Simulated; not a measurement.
# Cu2O3: one candidate structure, part 2 of 3

Aim: relax Cu2O3 from this start, tetradymite type (R-3m, No. 166), and see where it ends.

DFT PBE, scalar-relativistic, plane waves, PAW. The steps go on from the part before.

### 3 Coarse relaxation

Input file input.yaml:

```yaml
crystal:
  lattice:
    - [1.6173778744, 0.9337935511, 7.4973668718]
    - [-1.6173778744, 0.9337935511, 7.4973668718]
    - [0.0, -1.8675871023, 7.4973668718]
  atoms:
    - { symbol: Cu, position: [0.4, 0.4, 0.4], spin: 0.72 }
    - { symbol: Cu, position: [0.6, 0.6, 0.6], spin: 0.72 }
    - { symbol: O, position: [0.0, 0.0, 0.0], spin: 0.55 }
    - { symbol: O, position: [0.2095, 0.2095, 0.2095], spin: 1.17 }
    - { symbol: O, position: [0.7905, 0.7905, 0.7905], spin: 1.17 }
basis:
  ecutwfc: 420
kpoints:
  mp_grid: { grid: [6, 6, 6] }
hamiltonian:
  xc: pbe
scf:
  occupations: { method: gaussian, width: 0.1 }
  lower_state_search: "off"
output:
  forces: true
  stress: true
  eigenvalues: true
  populations: true
magnetization:
  spin_polarized: true
relax:
  adjacent_minimum: "off"
  f_tol: 0.04
  max_steps: 70
  cell: { stress_tol: 0.4 }
```

Run with:

```bash
$ dft run input.yaml --threads 1 --pin off --max-ram 2560MiB --backend cpu --events-out ev --progress --plain --runs-dir out
```

Output:

```text
Warning: RAYON_NUM_THREADS=1 ignored (pool sized by the plan → 1); use --threads N
basis.fft_grid_basis auto: the FFT boxes are laid along the combinations [[1, 0, -1], [0, 1, -1], [0, 0, 1]] of the cell's own vectors, 3.235, 3.235 and 7.726 Å long. The dense box has 24×24×54 points. Along the cell's own vectors, as sized, it would have 54×54×54, 5.06 times as many. Of the 12 symmetry operations that the crystal satisfies within crystal.symmetry.tolerance (time reversal apart; of a slab, those that keep its plane) the dense box along the cell's own vectors carries 12, and the one as laid loses 8 of those. basis.fft_grid_basis: typed keeps the cell's own vectors: state it where this run's energies or levels are differenced outside the engine with another run's, or held beside a run that keeps those vectors.
Engine: dft, aarch64-unknown-linux-gnu
Pseudopotentials: kind: paw
Pseudopotential: Cu, paw, valence charge 19, recommended cutoff 420 eV (normal), Cu.paw
Pseudopotential: O, paw, valence charge 6, recommended cutoff 420 eV (normal), O.paw
Functional definition: PBE
  parameter kappa = 0.804
  parameter beta = 0.06672455060314922
  exchange = pbe_x(kappa = kappa, mu = beta*pi^2/3)
  correlation = pbe_c(beta = beta)
Crystal: 5 atoms, lattice volume = 67.940 Å³
Basis set: ecut = 420 eV, 1345 PW (Γ), FFT grids on a1−a3, a2−a3, a3, exchange–correlation on 48×48×108 points (8 copies of the dense FFT grid, shifted against one another)
Bands: 37, of which v1, the nominal top of the filled ones, is band 28 counted from 1 (27 counted from 0)
Symmetry: 12 space group operations
Space group: R-3m (ITA 166), of the structure as read, at distance tolerance 4.1e-5 Å
Magnetic group: BNS 166.97 (UNI 1327), of the structure as read, at distance tolerance 4.1e-5 Å
k-points: 32 of 216
Non-local potential: Cu, projectors of the file, l = 0: 3, l = 1: 2, l = 2: 3, l = 3: 1
Non-local potential: O, projectors of the file, l = 0: 2, l = 1: 2, l = 2: 1
PAW form: soft (Blöchl's): semilocal exchange-correlation on the pseudo side does not see the compensation charge
PAW one-centre angular grid: Cu, 590 points (default); XC on 64 Gauss nodes
PAW one-centre angular grid: O, 110 points (default); XC on 64 Gauss nodes
Initial density: superposition of atomic densities (chi_scale 0.1, normalization cell, long waves 18 % of neutral atoms (reshape's long-wave potential 1.18 eV rms, cloud 1.98 Å wide))
Starting moments: Σ|m| = 4.33 μB on 5 of 5 sites
Initial wavefunctions: pseudopotential atomic-orbital guess
Functional: x = pbe(κ = 0.804, μ = 0.2195149727645171), c = pbe(β = 0.06672455060314922)
SCF iter   1: F=—  HF=-14947.436245 eV  |F-HF|=—  |Δ(HF+E_count)|=         —  Δρ=1.47e-1 (↑5.76e-2 ↓1.47e-1)  dr2=4.38e1  dr2_m=1.89e0  M=3.235 μB ∫|m|=3.324 μB  β_m=0.30  ethr=3.10e-3  ⟨swp⟩=5.7  Hψ=8469  notcnv=0  defer=2
preconditioner: auto → Kerker (q_TF=auto, 2.642 Å⁻¹)  [metal: Δε(μ)=0.013 eV  Ē_g=12.016 eV  σ=0.100 eV  W_gap=0.08  n_scr=24 (ndim 8)  ℏωp=28.5 eV  f_vac=0.046  D(μ)=5.33/eV (n_scr^D=50)]
spin=Collinear: Kerker preconditioning applied to the charge; magnetization (m = ρ↑ − ρ↓) channel mixes plain (no charge-response kernel on spin).
SCF iter   2: F=—  HF=-14943.448544 eV  |F-HF|=—  |Δ(HF+E_count)|=    3.99e0  Δρ=4.00e-2 (↑2.93e-2 ↓4.00e-2)  dr2=2.33e0  dr2_m=8.42e-2  M=3.534 μB ∫|m|=3.662 μB  β_m=0.30  ethr=3.10e-3  ⟨swp⟩=3.0  Hψ=5199  notcnv=0  defer=215
SCF iter   3: F=—  HF=-14943.313342 eV  |F-HF|=—  |Δ(HF+E_count)|=   1.35e-1  Δρ=2.89e-2 (↑1.44e-2 ↓2.89e-2)  dr2=3.34e0  dr2_m=1.24e-1  M=3.682 μB ∫|m|=3.800 μB  β_m=0.30  ethr=3.10e-3  ⟨swp⟩=2.0  Hψ=4200  notcnv=0  defer=216
SCF iter   4: F=—  HF=-14943.353403 eV  |F-HF|=—  |Δ(HF+E_count)|=   4.01e-2  Δρ=4.77e-2 (↑1.49e-2 ↓4.77e-2)  dr2=1.69e0  dr2_m=2.32e-1  M=3.505 μB ∫|m|=3.683 μB  β_m=0.30  ethr=3.10e-3  ⟨swp⟩=2.0  Hψ=2765  notcnv=0  defer=215
SCF iter   5: F=—  HF=-14943.319557 eV  |F-HF|=—  |Δ(HF+E_count)|=   3.38e-2  Δρ=1.07e-2 (↑1.01e-2 ↓1.07e-2)  dr2=7.52e-1  dr2_m=1.83e-2  M=3.660 μB ∫|m|=3.813 μB  β_m=0.30  ethr=3.02e-3  ⟨swp⟩=2.0  Hψ=3744  notcnv=0  defer=213
SCF iter   6: F=—  HF=-14943.435155 eV  |F-HF|=—  |Δ(HF+E_count)|=   1.16e-1  Δρ=6.52e-2 (↑1.31e-2 ↓6.52e-2)  dr2=5.05e0  dr2_m=5.32e-1  M=3.290 μB ∫|m|=3.520 μB  β_m=0.30  ethr=1.34e-3  ⟨swp⟩=2.3  Hψ=3426  notcnv=0  defer=214
SCF iter   7: F=—  HF=-14943.254358 eV  |F-HF|=—  |Δ(HF+E_count)|=   1.81e-1  Δρ=1.99e-2 (↑6.74e-3 ↓1.99e-2)  dr2=5.92e-1  dr2_m=3.52e-2  M=3.581 μB ∫|m|=3.740 μB  β_m=0.30  ethr=1.34e-3  ⟨swp⟩=2.3  Hψ=3515  notcnv=0  defer=212
SCF iter   8: F=—  HF=-14943.264620 eV  |F-HF|=—  |Δ(HF+E_count)|=   1.03e-2  Δρ=1.70e-2 (↑6.64e-3 ↓1.70e-2)  dr2=3.28e-1  dr2_m=2.44e-2  M=3.558 μB ∫|m|=3.728 μB  β_m=0.30  ethr=1.06e-3  ⟨swp⟩=2.0  Hψ=2892  notcnv=0  defer=212
Mixer restart at iter 8: flushing history
spin-set hold released at iteration 8 (site moments contracting): the magnetisation degrees of freedom join the quasi-Newton model from the next iteration; the mixer history was flushed
SCF iter   9: F=—  HF=-14943.257678 eV  |F-HF|=—  |Δ(HF+E_count)|=   6.94e-3  Δρ=8.62e-3 (↑3.94e-3 ↓8.62e-3)  dr2=3.53e-2  dr2_m=1.65e-2  M=3.578 μB ∫|m|=3.765 μB  β_m=0.27  ethr=5.85e-4  ⟨swp⟩=2.8  Hψ=3219  notcnv=0  defer=212
SCF iter  10: F=—  HF=-14943.249982 eV  |F-HF|=—  |Δ(HF+E_count)|=   7.70e-3  Δρ=4.45e-3 (↑4.45e-3 ↓4.04e-3)  dr2=3.82e-2  dr2_m=3.09e-3  M=3.589 μB ∫|m|=3.772 μB  β_m=0.36  ethr=6.30e-5  ⟨swp⟩=2.0  Hψ=3755  notcnv=0  defer=212
SCF iter  11: F=—  HF=-14943.248415 eV  |F-HF|=—  |Δ(HF+E_count)|=   1.57e-3  Δρ=4.16e-3 (↑2.71e-3 ↓4.16e-3)  dr2=4.27e-3  dr2_m=6.44e-3  M=3.652 μB ∫|m|=3.845 μB  β_m=0.70  ethr=6.30e-5  ⟨swp⟩=1.0  Hψ=2252  notcnv=0  defer=212
SCF iter  12: F=—  HF=-14943.252137 eV  |F-HF|=—  |Δ(HF+E_count)|=   3.72e-3  Δρ=5.46e-3 (↑1.96e-3 ↓5.46e-3)  dr2=3.23e-2  dr2_m=4.90e-3  M=3.696 μB ∫|m|=3.898 μB  β_m=0.18  ethr=7.62e-6  ⟨swp⟩=2.0  Hψ=3339  notcnv=0  defer=212  recentre
SCF iter  13: F=—  HF=-14943.249381 eV  |F-HF|=—  |Δ(HF+E_count)|=   2.76e-3  Δρ=3.30e-3 (↑3.30e-3 ↓2.29e-3)  dr2=3.71e-3  dr2_m=4.29e-3  M=3.694 μB ∫|m|=3.889 μB  β_m=0.12  ethr=7.62e-6  ⟨swp⟩=2.0  Hψ=3335  notcnv=0  defer=212
SCF iter  14: F=—  HF=-14943.250986 eV  |F-HF|=—  |Δ(HF+E_count)|=   1.60e-3  Δρ=2.26e-3 (↑2.26e-3 ↓1.82e-3)  dr2=1.66e-3  dr2_m=2.21e-3  M=3.760 μB ∫|m|=3.961 μB  β_m=0.75  ethr=6.63e-6  ⟨swp⟩=2.0  Hψ=3253  notcnv=0  defer=212
SCF iter  15: F=—  HF=-14943.255851 eV  |F-HF|=—  |Δ(HF+E_count)|=   4.87e-3  Δρ=4.14e-3 (↑6.60e-4 ↓4.14e-3)  dr2=1.27e-2  dr2_m=3.00e-3  M=3.971 μB ∫|m|=4.196 μB  β_m=0.87  ethr=2.96e-6  ⟨swp⟩=2.4  Hψ=3667  notcnv=0  defer=212  recentre
SCF iter  16: F=—  HF=-14943.254682 eV  |F-HF|=—  |Δ(HF+E_count)|=   1.17e-3  Δρ=2.42e-3 (↑1.35e-3 ↓2.42e-3)  dr2=1.42e-3  dr2_m=1.99e-3  M=3.938 μB ∫|m|=4.156 μB  β_m=0.92  ethr=2.96e-6  ⟨swp⟩=2.0  Hψ=3471  notcnv=0  defer=212
SCF iter  17: F=—  HF=-14943.254238 eV  |F-HF|=—  |Δ(HF+E_count)|=   4.44e-4  Δρ=2.38e-3 (↑2.38e-3 ↓1.66e-3)  dr2=6.02e-3  dr2_m=2.06e-3  M=3.994 μB ∫|m|=4.233 μB  β_m=0.60  ethr=2.54e-6  ⟨swp⟩=2.0  Hψ=3656  notcnv=0  defer=212
SCF iter  18: F=—  HF=-14943.255166 eV  |F-HF|=—  |Δ(HF+E_count)|=   9.28e-4  Δρ=9.90e-4 (↑2.33e-4 ↓9.90e-4)  dr2=6.72e-4  dr2_m=1.88e-4  M=3.970 μB ∫|m|=4.195 μB  β_m=0.80  ethr=2.54e-6  ⟨swp⟩=2.0  Hψ=3490  notcnv=0  defer=212
SCF iter  19: F=—  HF=-14943.255140 eV  |F-HF|=—  |Δ(HF+E_count)|=   2.62e-5  Δρ=2.03e-4 (↑2.03e-4 ↓1.84e-4)  dr2=9.23e-6  dr2_m=2.27e-5  M=3.969 μB ∫|m|=4.194 μB  β_m=0.90  ethr=1.20e-6  ⟨swp⟩=1.0  Hψ=2259  notcnv=0  defer=212
SCF iter  20: F=—  HF=-14943.255202 eV  |F-HF|=—  |Δ(HF+E_count)|=   6.26e-5  Δρ=1.54e-4 (↑1.19e-4 ↓1.54e-4)  dr2=6.19e-6  dr2_m=1.02e-5  M=3.971 μB ∫|m|=4.197 μB  β_m=0.95  ethr=1.65e-8  ⟨swp⟩=2.0  Hψ=3404  notcnv=0  defer=212
SCF iter  21: F=—  HF=-14943.255205 eV  |F-HF|=—  |Δ(HF+E_count)|=   2.79e-6  Δρ=2.67e-5 (↑2.67e-5 ↓2.33e-5)  dr2=2.61e-7  dr2_m=3.52e-7  M=3.973 μB ∫|m|=4.199 μB  β_m=0.98  ethr=1.11e-8  ⟨swp⟩=2.0  Hψ=3361  notcnv=0  defer=212
SCF iter  22: F=—  HF=-14943.255205 eV  |F-HF|=—  |Δ(HF+E_count)|=   1.49e-7  Δρ=1.17e-5 (↑1.29e-6 ↓1.17e-5)  dr2=1.02e-7  dr2_m=1.86e-8  M=3.973 μB ∫|m|=4.200 μB  β_m=0.99  ethr=4.67e-10  ⟨swp⟩=2.0  Hψ=3336  notcnv=0  defer=212
iter 23 did not close the SCF: its close was put off until two iterations running show no level that it waits for move by more than its bar (scf_convergence_deferred on its scf_iter line)
SCF iter  23: F=-14943.255205 eV  HF=-14943.255205 eV  |F-HF|=1.50e-9  |Δ(HF+E_count)|=   5.95e-9  Δρ=2.29e-6 (↑2.29e-6 ↓2.02e-6)  dr2=1.75e-9  dr2_m=2.65e-9  M=3.973 μB ∫|m|=4.200 μB  β_m=0.99  ethr=1.79e-10  ⟨swp⟩=8.4  Hψ=8766  notcnv=0
iter 24 did not close the SCF: its close was put off until two iterations running show no level that it waits for move by more than its bar (scf_convergence_deferred on its scf_iter line)
SCF iter  24: F=-14943.255205 eV  HF=-14943.255205 eV  |F-HF|=5.24e-10  |Δ(HF+E_count)|=   2.79e-9  Δρ=8.02e-7 (↑5.25e-7 ↓8.02e-7)  dr2=8.05e-10  dr2_m=1.95e-10  M=3.973 μB ∫|m|=4.200 μB  β_m=0.99  ethr=3.13e-12  ⟨swp⟩=1.0  Hψ=6083  notcnv=0
SCF iter  25: F=-14943.255205 eV  HF=-14943.255205 eV  |F-HF|=8.73e-11  |Δ(HF+E_count)|=  1.49e-10  Δρ=3.83e-7 (↑3.83e-7 ↓2.28e-7)  dr2=1.19e-10  dr2_m=2.95e-11  M=3.973 μB ∫|m|=4.200 μB  ethr=1.44e-12  ⟨swp⟩=1.0  Hψ=5872  notcnv=0
SCF 1 converged in 25 iterations: F = -14943.255205 eV  dr2 = 1.19e-10
relax step   1: F+E_penalty+E_count = -14943.25520528 eV  Δ(F+E_penalty+E_count) = +0.000e0 eV  max|allowed force component| = 2.498e0 eV/Å  Δτ_max = 0.0000 Å  P = -23.382 GPa  Ω = 67.940 Å³  (25 SCF iters, dr2 threshold 1.00e-7 eV, accepted)
[... from here on, the SCF cycles and remarks between the steps are left out ...]
relax step   2: F+E_penalty+E_count = -14944.94027656 eV  Δ(F+E_penalty+E_count) = -1.685e0 eV  max|allowed force component| = 2.260e0 eV/Å  Δτ_max = 0.1414 Å  P = -20.548 GPa  Ω = 60.481 Å³  energy of the carried Pulay correction = +2.777e-2 eV  (17 SCF iters, dr2 threshold 5.00e-7 eV, accepted)
relax step   3: F+E_penalty+E_count = -14946.22791532 eV  Δ(F+E_penalty+E_count) = -1.288e0 eV  max|allowed force component| = 3.852e-1 eV/Å  Δτ_max = 0.1819 Å  P = -1.941 GPa  Ω = 51.866 Å³  energy of the carried Pulay correction = +6.418e-2 eV  (13 SCF iters, dr2 threshold 5.00e-7 eV, accepted)
relax step   4: F+E_penalty+E_count = -14946.25764392 eV  Δ(F+E_penalty+E_count) = -2.973e-2 eV  max|allowed force component| = 1.868e-1 eV/Å  Δτ_max = 0.0249 Å  P = -0.725 GPa  Ω = 51.535 Å³  energy of the carried Pulay correction = +6.568e-2 eV  (10 SCF iters, dr2 threshold 5.00e-7 eV, accepted)
relax step   5: F+E_penalty+E_count = -14946.27566723 eV  Δ(F+E_penalty+E_count) = -1.802e-2 eV  max|allowed force component| = 2.409e-2 eV/Å  Δτ_max = 0.0998 Å  P = +0.415 GPa  Ω = 52.807 Å³  energy of the carried Pulay correction = +5.995e-2 eV  (11 SCF iters, dr2 threshold 5.00e-7 eV, accepted)
relax step   6: F+E_penalty+E_count = -14946.27522175 eV  Δ(F+E_penalty+E_count) = +4.455e-4 eV  max|allowed force component| = 5.248e-3 eV/Å  Δτ_max = 0.0593 Å  P = +0.148 GPa  Ω = 54.129 Å³  energy of the carried Pulay correction = +5.411e-2 eV  (11 SCF iters, dr2 threshold 5.00e-7 eV, accepted)
relax step   7: F+E_penalty+E_count = -14946.27219095 eV  Δ(F+E_penalty+E_count) = +3.031e-3 eV  max|allowed force component| = 3.241e-2 eV/Å  Δτ_max = 0.0727 Å  P = +0.352 GPa  Ω = 55.741 Å³  energy of the carried Pulay correction = +4.717e-2 eV  (14 SCF iters, dr2 threshold 5.00e-7 eV, accepted)
relax step   8: F+E_penalty+E_count = -14946.26589628 eV  Δ(F+E_penalty+E_count) = +6.295e-3 eV  max|allowed force component| = 1.674e-2 eV/Å  Δτ_max = 0.0781 Å  P = +0.048 GPa  Ω = 57.804 Å³  energy of the carried Pulay correction = +3.855e-2 eV  (12 SCF iters, dr2 threshold 5.00e-7 eV, accepted)
relax step   9: F+E_penalty+E_count = -14946.24718733 eV  Δ(F+E_penalty+E_count) = +1.871e-2 eV  max|allowed force component| = 2.084e-2 eV/Å  Δτ_max = 0.0000 Å  P = -0.424 GPa  Ω = 57.804 Å³  stress off target by 6.00e-1 GPa  SCF on the basis re-selected at this cell (its energy is not comparable with the rows above)  (10 SCF iters)
relax step  10: F+E_penalty+E_count = -14946.25994615 eV  Δ(F+E_penalty+E_count) = -1.276e-2 eV  max|allowed force component| = 1.662e-2 eV/Å  Δτ_max = 0.0987 Å  P = +0.033 GPa  Ω = 55.263 Å³  energy of the carried Pulay correction = +1.105e-2 eV  (12 SCF iters, dr2 threshold 5.00e-7 eV, accepted)
relax step  11: F+E_penalty+E_count = -14946.25152899 eV  Δ(F+E_penalty+E_count) = +8.417e-3 eV  max|allowed force component| = 1.662e-2 eV/Å  Δτ_max = 0.0000 Å  P = -0.124 GPa  Ω = 55.263 Å³  stress off target by 1.27e-1 GPa  SCF on the basis re-selected at this cell (its energy is not comparable with the rows above)  (7 SCF iters)
basis re-selected at this cell: Δ(F+E_penalty+E_count) = +8.417e-3 eV, ΔP = -0.157 GPa vs the last step (what re-selecting the basis moved, of the pressure what is left beyond the Pulay correction that the steps carried, after the strain that the cell walked since its last selection, with what the two solves' SCF thresholds leave and, on support functions, any second-order correction that the steps lacked; it is no measure of the basis error at this ecutwfc). The dense FFT grid was sized anew with the basis: this SCF ran on 20×20×50 points, the steps before it on 20×20×54, so part of this shift can come from that change (see relax.cell in the input reference). This SCF's stress stands 1.27e-1 GPa from its target on what of the cell is left free (relax.cell.stress_tol is 4.00e-1 GPa) and its largest allowed force component is 1.66e-2 eV/Å (relax.f_tol is 4.00e-2 eV/Å): within both
SCF converged after 7 iterations
Magnetization: 1.3634 μB (28.6817 up, 27.3183 down)
Absolute magnetization: 1.3947 μB (∫|ρ↑−ρ↓|, with the PAW one-centre terms)
Spin contamination: 0.0043 ħ² per cell (⟨S²⟩ above its minimum at these occupations)
Per-site moments (μB) at R_I (Å): [(0.3171235408261585, 0.7885653546324266), (0.31712354082615873, 0.7885653546324272), (0.10411290433247863, 0.8913791671451421), (0.2732788020920959, 0.7885653546324272), (0.2732788020920957, 0.7885653546324266)]
Free energy (F): -14946.251529 eV
Harris-Foulkes:  -14946.251529 eV  (|F-HF|=2.96e-10)
Internal energy: -14946.223872 eV  (E = F + TS)
E sigma→0 (E₀):  -14946.237700 eV
Entropy (-TS):   -0.027657 eV (-5.531 meV/atom)
Fermi energy:    8.116745 eV
--- Per-component energies (eV) ---
  E_band       = -1057.827117
  E_kinetic    = 1107.887021
  E_local      = -12810.353655  (includes V_loc(G=0)·N_el)
  E_nonlocal   = 909.916731
  E_hartree    = 5608.743524
  E_xc         = -396.588342
  E_vxc        = -508.411384  (∫ρ·V_xc dr)
  E_paw        = -3780.120546  (= ΣΔE_a)
  E_vpaw       = -974.358942  (= ΣTr[D̂ρ^β])
  E_aug_tail   = 0.007482  (compensation charges beyond the density's cutoff)
  E_ewald      = -5585.716087
  E_smearing   = -0.027657  (= −TS)
  E_closure    = -0.000000  (closes the sum)
  Σ components = -14946.251529   (vs F -14946.251529, Δ=0.00e0)
--- Forces (eV/Å), atoms counted from 1 ---
  atom   1  Cu    -0.00000000     0.00000000    -0.01211958
  atom   2  Cu     0.00000000    -0.00000000     0.01211958
  atom   3  O      0.00000000     0.00000000    -0.00000000
  atom   4  O      0.00000000     0.00000000    -0.01662164
  atom   5  O      0.00000000    -0.00000000     0.01662164
  max |Σ_I F_I| component: 3.47e-18 eV/Å
--- Stress (GPa, compression-positive) ---
       -0.126600      -0.000000       0.000000
       -0.000000      -0.126600      -0.000000
        0.000000      -0.000000      -0.117588
  P = ⅓ Tr σ = -0.1236 GPa (-1.236 kbar)
--- Band table (eV; the first three rows and the last of 64) ---
  k-point 0 ↑: bands = ["-105.1696", "-105.1694", "-62.5769", "-62.5769", "-62.5764", "-62.5764", "-62.3662", "-62.3619", "-11.2341", "-10.1826", "-9.5413", "2.1465", "2.6273", "2.6273", "3.0962", "3.0962", "3.5188", "5.1111", "5.1111", "5.2378", "5.2378", "5.4387", "6.1940", "6.1940", "6.5010", "7.6051", "8.2708", "8.2708", "8.7717", "8.7717", "12.2914", "15.7338", "15.7729", "20.4402", "22.0425", "23.4542", "23.4542"]
[... 3 lines left out ...]
--- Relaxed structure (9 steps of the walk, 9 accepted, 2 SCFs on fresh bases) ---
  F+E_penalty+E_count = -14946.25152899 eV   max|allowed force component| = 1.662e-2 eV/Å   (the final SCF, on the basis selected at the relaxed cell)
  cell:  # Å, volume = 55.2630 Å³
    - [1.4920680088393163, 0.8614458665366787, 7.165832412438995]
    - [-1.4920680088393163, 0.8614458665366787, 7.165832412438995]
    - [-1.407064689561082e-33, -1.722891733121146, 7.16583241243325]
  atoms:
    - { symbol: Cu, position: [0.3940058216119078, 0.3940058216119078, 0.3940058216119078] }
    - { symbol: Cu, position: [0.6059941783880921, 0.6059941783880921, 0.6059941783880923] }
    - { symbol: O, position: [5.24456111885468e-19, 5.244561118854683e-19, 5.24456111852504e-19] }
    - { symbol: O, position: [0.23412911928970997, 0.23412911928970997, 0.23412911928970997] }
    - { symbol: O, position: [0.7658708807102899, 0.7658708807102899, 0.7658708807102899] }
--- Löwdin populations: 5 sites ---
  site symbol       q [e]    m [muB]
     0     Cu     17.7087     0.2728
     1     Cu     17.7087     0.2728
     2      O      6.8543     0.1143
     3      O      6.7100     0.3481
     4      O      6.7100     0.3481
  spilling = 0.005505 (of n_electrons = 56.000000)
```

It took 2.3 min on 1 thread of Arm Neoverse V1, shared host; peak memory 0.4 GiB.

The steps of the relaxation:

```
step  energy from step 1 (eV/cell)  largest force component (eV/Å)  pressure (GPa)  volume (Å³)
   1                        0.0000                          2.4980          -23.38        67.94
   2                       -1.6851                          2.2599          -20.55        60.48
   3                       -2.9727                          0.3852           -1.94        51.87
   4                       -3.0024                          0.1868           -0.72        51.54
   5                       -3.0205                          0.0241            0.42        52.81
   6                       -3.0200                          0.0052            0.15        54.13
   7                       -3.0170                          0.0324            0.35        55.74
   8                       -3.0107                          0.0167            0.05        57.80
   9                       -2.9920                          0.0208           -0.42        57.80
  10                       -3.0047                          0.0166            0.03        55.26
  11                       -2.9963                          0.0166           -0.12        55.26
```

Step 1 is the start. Steps 9, 11 each repeat the geometry before them on a plane-wave basis chosen anew, so the energy can jump there without any move. The walk judges its steps with a correction for the finite basis (Pulay term) that this column leaves out, so accepted steps can climb here and lower ones be refused.

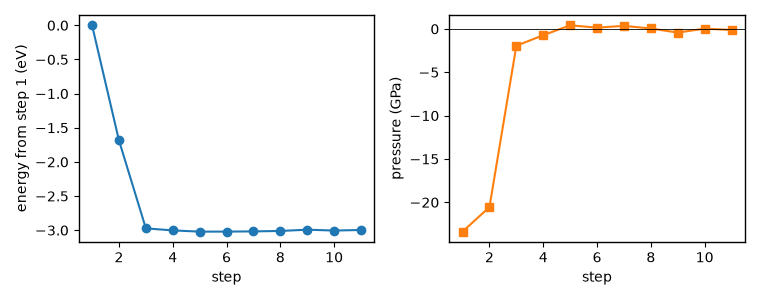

Energy and pressure along the relaxation.

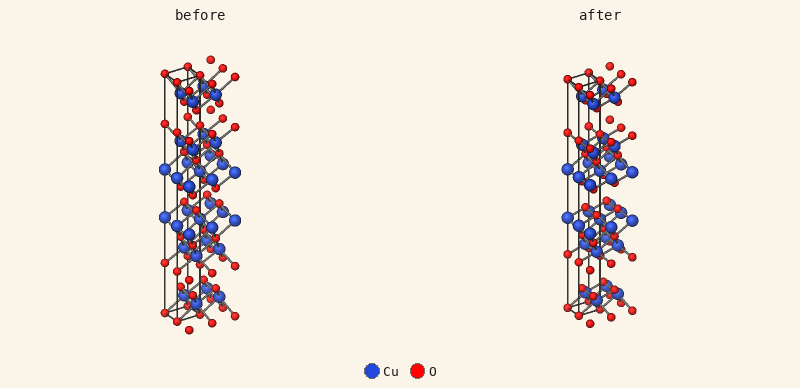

The structure before (left) and after (right) the relaxation, drawn at the same scale.

Lengths and angles in the start's conventional setting:

|  | before | after | change |
| --- | --- | --- | --- |
| a (Å) | 3.235 | 2.984 | -7.7 % |
| b (Å) | 3.235 | 2.984 | -7.7 % |
| c (Å) | 22.492 | 21.497 | -4.4 % |
| volume (Å³/atom) | 13.59 | 11.05 | -18.7 % |
| shortest distance (Å) | 2.267 | 1.912 | -15.7 % |
| space group (0.01 Å) | R-3m | R-3m | same |

The run keeps the 12 symmetry operations of the start, so it could not have lowered the symmetry.

Per atom:

```csv
atom,moment in the atom's sphere (μB),Löwdin electrons
Cu1,0.32,17.71
Cu2,0.32,17.71
O3,0.10,6.85
O4,0.27,6.71
O5,0.27,6.71
```

The Löwdin counts miss 0.31 of the 56 electrons, which the atomic orbitals do not span, so they are no charges.

(Part 2 of 3 ends here.)
